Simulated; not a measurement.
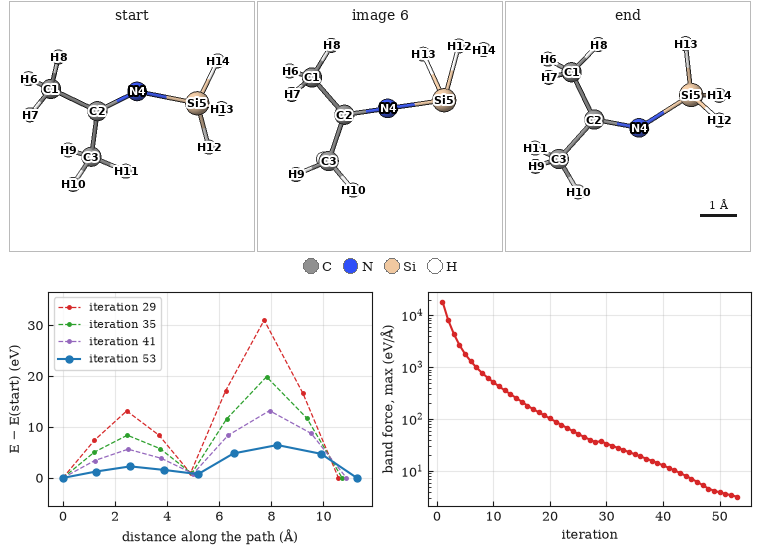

A search for the minimum-energy path of C3H9NSi by the nudged elastic band. Images are numbered from 0 (start) to 8 (end). The plot follows the band through its iterations. A ball-and-stick model, seen at a tilt.

All numbers below come from RKS B3LYP/def2-SVP. Settings: 7 movable images; climbing image; force threshold 0.03 eV/Å; iteration limit 53; optimiser FIRE; largest step 0.02 Å; starting path through a guess of the saddle point.

Question: How did the profile develop, and is the result final?

Answer: The result isn't final. The band hadn't converged when the run stopped after 53 iterations. The largest component of the band force went from 18000 to 3.2 eV/Å. The barrier read from it is provisional: over the last two iterations the highest image moved from 7.12 eV to 6.47 eV. The step length is far from the usual. The first iteration put the highest image at 1658.26 eV. The barrier is about 6.47 eV in both directions, with image 6 at the top; the ends have the same energy. The profile has 2 maxima (images 2, 6) with a dip at image 4 (+0.74 eV), which on an unconverged band is provisional.

Timing: the B3LYP/def2-SVP path search behind this (14 atoms in its input) lasted 21 min of wall time on 2 threads of Arm Neoverse V1, with a peak memory of 0.3 GiB. Command: `dft run input.yaml --threads 2 --pin off --max-ram 3072MiB --backend cpu --events-out ev --progress --plain --runs-dir out`. The host was shared with other jobs. The program was a development build.
